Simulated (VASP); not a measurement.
# The band structure of arsenene

Arsenene, a = 3.573 Å in the plane. These bands were taken from a PBE calculation by VASP (a plane-wave cutoff of 350 eV and 12 × 12 × 1 k-points). Dots are the computed points. Zero is the top of the valence band.

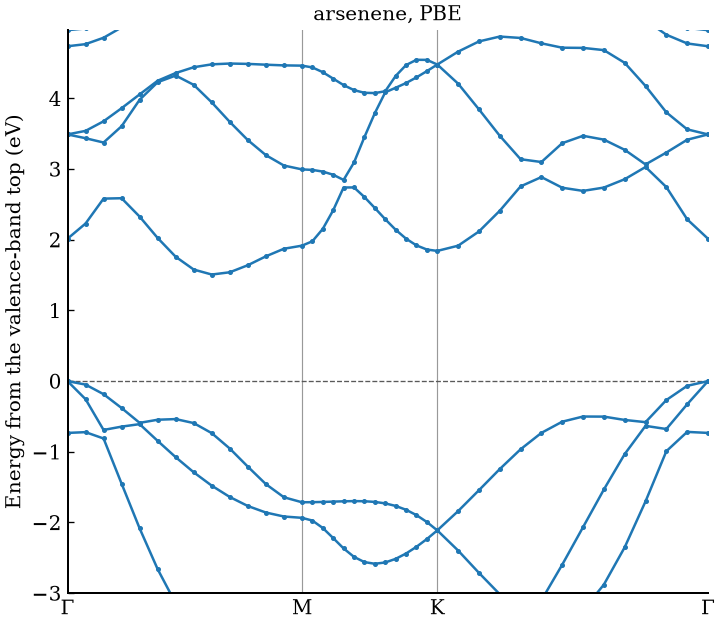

**Where on the path is the highest filled state?** At Γ.

**Where does the lowest empty state lie?** Between M and Γ (about 38 % of the way from M).

**Is the gap on this path direct, and how large is it?** Indirect, 1.51 eV; the smallest vertical gap is 2.01 eV.

Gaps from PBE tend to fall short of measured ones, often by a third or more. The run leaves out spin–orbit coupling, which splits some of these bands by up to a few tenths of an eV.

Measured cost: 6.6 s on 4 MPI ranks of Intel Xeon 6975P-C (Granite Rapids), shared host (VASP, SCF and bands, PBE+D3(BJ), As, 2 atoms, k-mesh 12×12×1, cutoff 350 eV).
